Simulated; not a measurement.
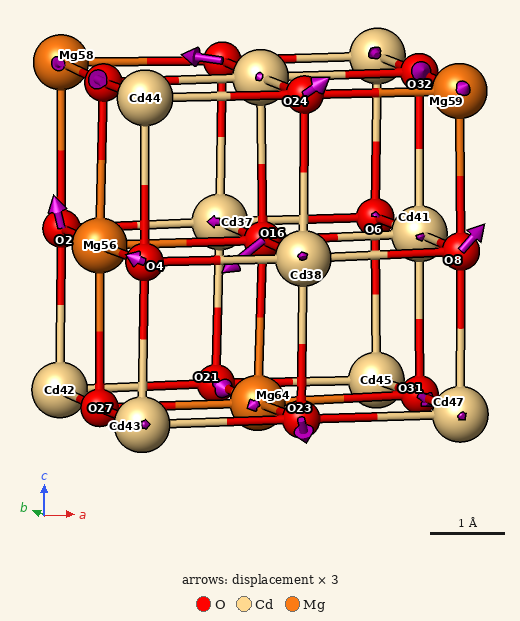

This is a relaxation of a crystal of O32Cd18Mg14 (a generated structure, set up in P1). The starting structure is drawn; purple arrows show the displacements (the part carried along by the change of the cell is left out), 3 times their true length.

The picture is a ball-and-stick view of the atoms within 4.2 Å of the atom that moves most (axes of the cell of the calculation (origin shifted)), seen slightly off an axis.

Theory: DFT, PBEsol, PAW, plane waves. Set-up: plane-wave cutoff 420 eV; k-point mesh 1 × 1 × 1; mesh shifted by (0.25, 0.25, 0.25); no spin polarisation; cell relaxed at fixed shape; force threshold 0.03 eV/Å; at most 80 steps.

### Atoms of which element are displaced furthest, and by how much?

Oxygen: up to 0.26 Å, against 0.10 Å for magnesium.

### What happened in the run?

The energy falls by 70.2 meV per atom in 7 geometry steps. Largest force component: 1.9 eV/Å at the start, 0.0021 eV/Å at the end. The pressure goes from 7.01 to 0.01 GPa. The atom that moves furthest relative to the cell is an O atom (0.26 Å along [−3 −1 −2]). By element the largest moves are O 0.26 Å, Mg 0.10 Å, Cd 0.07 Å. Cell: a = b = c 8.962 → 9.033 Å (+0.8 %). Volume +2.4 %. Among the contacts that change: Cd–O 2.212 → 2.454 Å, Cd–O 2.203 → 2.420 Å, Mg–O 2.312 → 2.113 Å, Cd–O 2.228 → 2.409 Å. Bond angles that change, for instance: Cd–O–Cd 178.7° → 168.6°, Mg–O–Mg 87.9° → 95.6°, Cd–O–Cd 90.1° → 83.3°. The space group stays P1 (No. 1).

Cost: the run behind this (64 atoms in its input) needed 3.1 min on 7 threads of Arm Neoverse V2. The host was shared, and the program was a development build.
